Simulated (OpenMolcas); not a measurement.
**CH6ClSi2 (SMILES C[Si]([SiH3])Cl) at 5 levels**

Wanted: a comparison of 5 runs (UHF/def2-SVP, UB3LYP/6-31G*, U-revPBE/def2-SVP, UM06-2X/def2-SVP, ROMP2/def2-SVP) of CH6ClSi2. 

The results are computed with OpenMolcas 26.06.

## Step 1: The system as given

CH6ClSi2: 10 atoms, total charge 0, spin state doublet. SMILES: `C[Si]([SiH3])Cl`. The C1–H6 distance was set to 1.641 Å, away from the relaxed value. At this shape a bond of the SMILES string is far longer than usual.

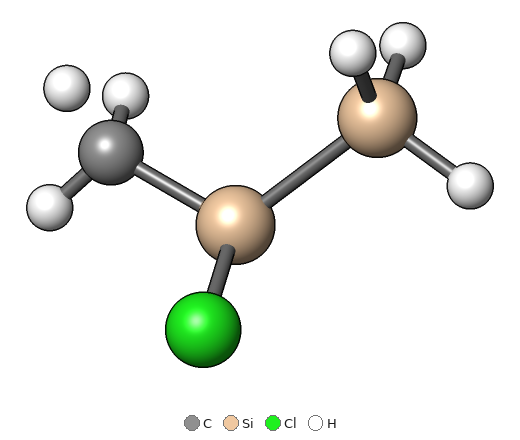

Viewed from a chosen angle; carbon grey, silicon light orange, chlorine green, hydrogen white.

## Step 2: A single-point energy at UHF/def2-SVP (run 1)

run.input reads:

```
&GATEWAY
  BASLIB=$CurrDir
  COORD
  10
  bohr
  C     -1.16151638     2.31198165    -2.34960043
  Si    -0.35989456    -1.13355600    -2.32390015
  Si     2.75229539    -2.31746941     0.58023096
  Cl    -3.62855384    -3.14649226    -1.53890792
  H      0.53224514     3.42748698    -2.73888401
  H     -2.31207991     3.17625167     0.39627557
  H     -2.56747262     2.72054044    -3.80336673
  H      3.20016049    -5.07968209     0.36291245
  H      2.03023104    -1.70708787     3.23283952
  H      5.12333476    -0.94155982    -0.05018168
  BASIS=def2-SVP
  GROUP=NoSym

&SEWARD

&SCF
  UHF
  SPIN=2
  THRESHOLDS=1e-10 1e-07 1e-07 1e-05
  PRORBITALS=0
```

The basis set def2-SVP is read from a file made from the Basis Set Exchange's data (not shown).

Started as:

```console
$ export MOLCAS_MEM=1860
$ pymolcas run.input > run.log
```

The log of the run:

```text
--- Start Module: gateway ---
[...]
--- Stop Module: gateway /rc=_RC_ALL_IS_WELL_ ---
--- Start Module: seward ---
[...]
      Basis functions           98
--- Stop Module: seward /rc=_RC_ALL_IS_WELL_ ---
[...]
--- Start Module: scf ---
[...]
       Convergence after  19 Iterations
[...]
::    Total SCF energy                              -1078.3094516780
[...]
      Total spin, S                                     0.5533761650
[...]
      Total electronic charge=   57.000000
      Total            charge=   -0.000000
[...]
      Dipole Moment (debye):
      Origin of the operator (angstrom)=   -0.3294   -0.8606   -0.6479
                   X=  1.3859E+00               Y=  1.1422E+00               Z= -6.9276E-01           Total=  1.9250E+00
      Quadrupole Moment (debye*angstrom):
[...]
--- Stop Module: scf /rc=_RC_ALL_IS_WELL_ ---
[...]
```

Wall time 18 s (1 thread of AMD EPYC 7R43 (Zen 3), shared host); peak memory 0.55 GiB.

## Step 3: A single-point energy at UB3LYP/6-31G(d) (Cartesian functions) (run 2)

input.xyz reads:

```xyz
10

C     -0.614648     1.223448    -1.243355
Si    -0.190448    -0.599852    -1.229755
Si     1.456452    -1.226352     0.307045
Cl    -1.920148    -1.665052    -0.814355
H      0.281652     1.813748    -1.449355
H     -1.223500     1.680800     0.209700
H     -1.358648     1.439648    -2.012655
H      1.693452    -2.688052     0.192045
H      1.074352    -0.903352     1.710745
H      2.711152    -0.498252    -0.026555
```

test.input reads:

```
>>> EXPORT MOLCAS_PRINT=2
&GATEWAY
BASLIB
$CurrDir
COORD
input.xyz
BASIS
6-31Gs
GROUP
NoSym
&SEWARD
GRIDINPUT
Grid=UltraFine
End of Grid
&SCF
UHF
SPIN
2
KSDFT
B3LYP
THRESHOLDS
1e-10 1e-07 1e-07 1e-05
PRORBITALS
1 2
```

The basis set 6-31G* is read from a file made from the Basis Set Exchange's data (not shown).

Started as:

```console
$ export MOLCAS_MEM=1860
$ pymolcas test.input > test.log
```

The log of the run:

```text
--- Start Module: gateway ---
[...]
--- Stop Module: gateway /rc=_RC_ALL_IS_WELL_ ---
--- Start Module: seward ---
[...]
      Basis functions           84
--- Stop Module: seward /rc=_RC_ALL_IS_WELL_ ---
[...]
--- Start Module: scf ---
[...]
       Convergence after  17 Iterations
[...]
::    Total KS-DFT energy                           -1080.8426572391
[...]
      Total spin, S                                     0.5038041467
[...]
      Total electronic charge=   57.000000
      Total            charge=   -0.000000
[...]
      Dipole Moment (debye):
      Origin of the operator (angstrom)=   -0.3294   -0.8606   -0.6479
                   X=  1.3527E+00               Y=  1.3867E+00               Z= -4.4212E-01           Total=  1.9870E+00
      Quadrupole Moment (debye*angstrom):
[...]
--- Stop Module: scf /rc=_RC_ALL_IS_WELL_ ---
[...]
```

It took 55 s on 1 thread of AMD EPYC 7R43 (Zen 3), shared host; peak memory 0.46 GiB.

Runs 3 to 4 aren't shown in full; the table further down has their settings and results.

## Step 4: A single-point energy at ROMP2/def2-SVP (run 5)

input.xyz is that of step 3.

calc.input reads:

```
&gateway
  baslib=$CurrDir
  coord=input.xyz
  basis=def2-SVP
  group=NoSym

&seward

&scf
  uhf
  spin=2
  thresholds=1e-10 1e-07 1e-07 1e-05
  prorbitals=1 1

&rasscf
  fileorb=$Project.UnaOrb
  spin=2
  nactel=1 0 0
  inactive=28
  ras2=1
  outorbitals=Canonical
  orblisting=Nothing

&caspt2
  ipea=0.0
  frozen=16
```

The basis set def2-SVP is read from a file made from the Basis Set Exchange's data (not shown).

Started as:

```console
$ export MOLCAS_MEM=1860
$ pymolcas calc.input > calc.log
```

The log of the run:

```text
--- Start Module: gateway ---
[...]
--- Stop Module: gateway /rc=_RC_ALL_IS_WELL_ ---
[...]
      Basis functions           98
[...]
       Convergence after  19 Iterations
[...]
::    Total SCF energy                              -1078.3094516781
[...]
      Total spin, S                                     0.5533761643
[...]
--- Start Module: rasscf ---
[...]
      Number of active orbitals                  1
[...]
      Spin quantum number                      0.5
[...]
      Active orbitals                            1
[...]
      Number of CSFs                             1
[...]
      Number of root(s) required                 1
[...]
      Convergence after 11 iterations
[...]
      printout of CI-coefficients larger than  0.05 for root  1
      energy=   -1078.305314
      conf/sym  1     Coeff  Weight
             1  u   1.00000 1.00000
      Natural orbitals and occupation numbers for root  1
      sym 1:   1.000000
      ************************************************************************************************************************
      *                                                    Final results                                                     *
[...]
::    RASSCF root number  1 Total energy:  -1078.30531394
[...]
      Total electronic charge=   57.000000
      Total            charge=   -0.000000
[...]
      Dipole Moment (debye):
      Origin of the operator (angstrom)=   -0.3294   -0.8606   -0.6479
                   X=  1.3667E+00               Y=  1.1976E+00               Z= -6.7770E-01           Total=  1.9395E+00
      Quadrupole Moment (debye*angstrom):
[...]
--- Stop Module: rasscf /rc=_RC_ALL_IS_WELL_ ---
[...]
--- Start Module: caspt2 ---
[...]
      E2 (Variational):          -0.4691767742
      Total energy:           -1078.7744907178
[...]
      Reference weight:           0.83377
[...]
::    CASPT2 Root  1     Total energy:  -1078.77449072
[...]
```

It took 32 s on 1 thread of AMD EPYC 7R43 (Zen 3), shared host; peak memory 0.55 GiB.

## Step 5: All runs side by side

```csv
run,level,Cartesian functions,integration grid,energy (Eh),dipole moment (D),HOMO energy (eV),LUMO energy (eV),wall time
1,UHF/def2-SVP,no,–,-1078.309452,1.92,-8.69,0.96,18 s
2,UB3LYP/6-31G* (Cartesian functions),yes,UltraFine,-1080.842657,1.99,-5.66,-3.04,55 s
3,U-revPBE/def2-SVP,no,UltraFine,-1080.267544,1.43,-4.87,-3.47,67 s
4,UM06-2X/def2-SVP,no,UltraFine,-1080.400055,1.71,-6.74,-1.98,90 s
5,ROMP2/def2-SVP,no,–,-1078.774491,–,–,–,32 s
```

## Step 6: Summary of results

| quantity | value |
| --- | --- |
| run 5: total energy | -1078.77449 Eh |

In words: Over runs 1, 2, 3, 4 the dipole moment (its size) runs from 1.43 D (U-revPBE/def2-SVP) to 1.99 D (UB3LYP/6-31G*). The two ends differ in method and basis. Totals of different functionals can't be ranked against each other. Spin contamination of the reference: run 1 ⟨S²⟩ = 0.86. All runs together took 4.3 min, the longest 90 s.
